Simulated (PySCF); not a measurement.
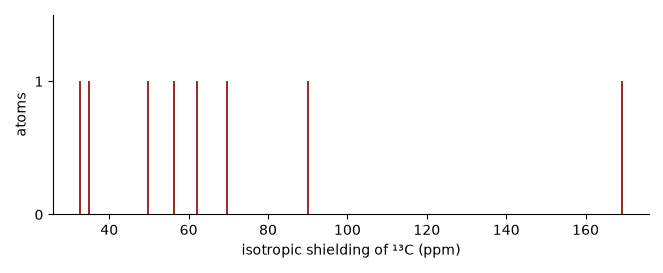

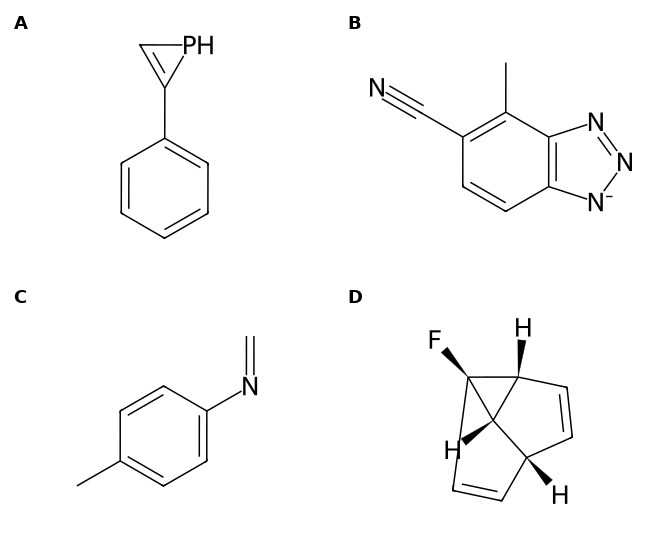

The sticks are computed shieldings of one of the molecules, for one fixed geometry (GFN2-xTB) with near-equal lines merged to their mean. Low shielding means a high chemical shift. Method: GIAO PBE0/pcSseg-1 NMR shielding, non-relativistic, gas phase (PySCF 2.14.0).

Question: Which molecule gives this pattern?

Answer: B, `Cc1c(C#N)ccc2[n-]nnc12`. Its 8 C atoms give lines at 32.7, 35.0, 49.6, 56.3, 62.0, 69.6, 90.1, 169.1 ppm.

The geometry is semi-empirical. Around P such bond lengths and angles can be off by a tenth of an ångström or more and by several degrees, and values that hang on the shape move with them.

Run times: 4 timed runs behind this (PBE0/pcSseg-1 NMR shielding; inputs of 16 to 18 atoms) took 82 s to 2.1 min of wall time each, on one thread (processor not recorded).
